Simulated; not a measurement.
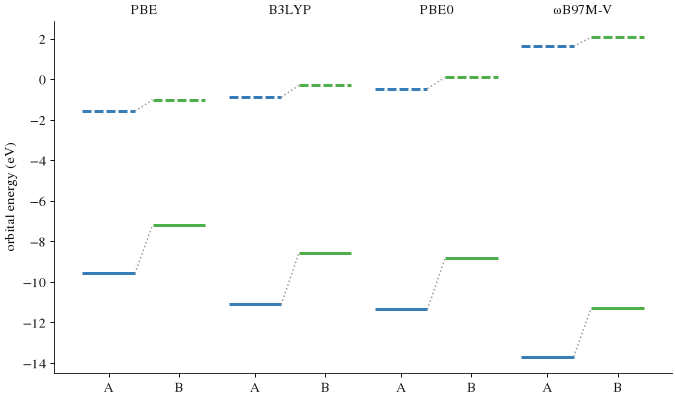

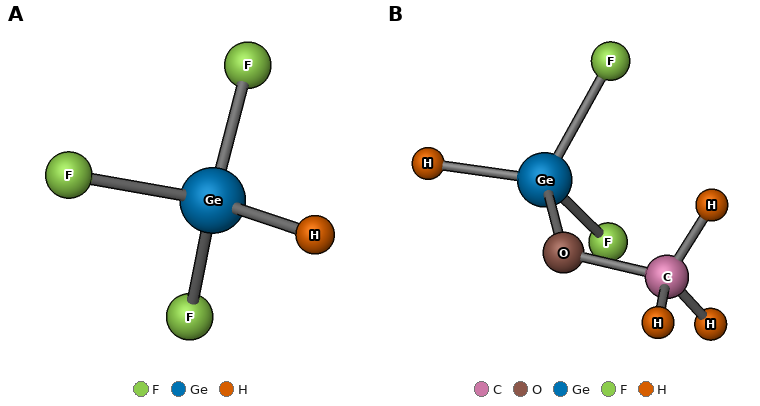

One change: A, GeHF₃ (SMILES [F][GeH]([F])[F]), becomes B, CH₄F₂GeO (SMILES C[O][GeH]([F])[F]). F on Ge is replaced by CH₃O (bound through O). HOMO (solid) and LUMO (dashed) computed in def2-TZVPP at PBE0-D4/def2-TZVP geometries, both minima by their frequencies, gas phase. Empty levels above zero depend strongly on the basis.

> What does the change do to HOMO and LUMO?

PBE: the HOMO rises by 2.39 eV, the LUMO rises by 0.56 eV, and the separation goes from 8.00 to 6.17 eV. B3LYP: the HOMO rises by 2.52 eV, the LUMO rises by 0.58 eV, and the separation goes from 10.23 to 8.28 eV. PBE0: the HOMO rises by 2.51 eV, the LUMO rises by 0.55 eV, and the separation goes from 10.89 to 8.93 eV. ωB97M-V: the HOMO rises by 2.42 eV, the LUMO rises by 0.46 eV, and the separation goes from 15.31 to 13.35 eV.

> Do the functionals agree on the effect?

They agree on the direction for both levels; the HOMO shift lies between 2.39 and 2.52 eV and the LUMO shift between 0.46 and 0.58 eV, while the separations themselves differ by up to 7.3 eV between functionals.

Note: one conformer of each flexible molecule.
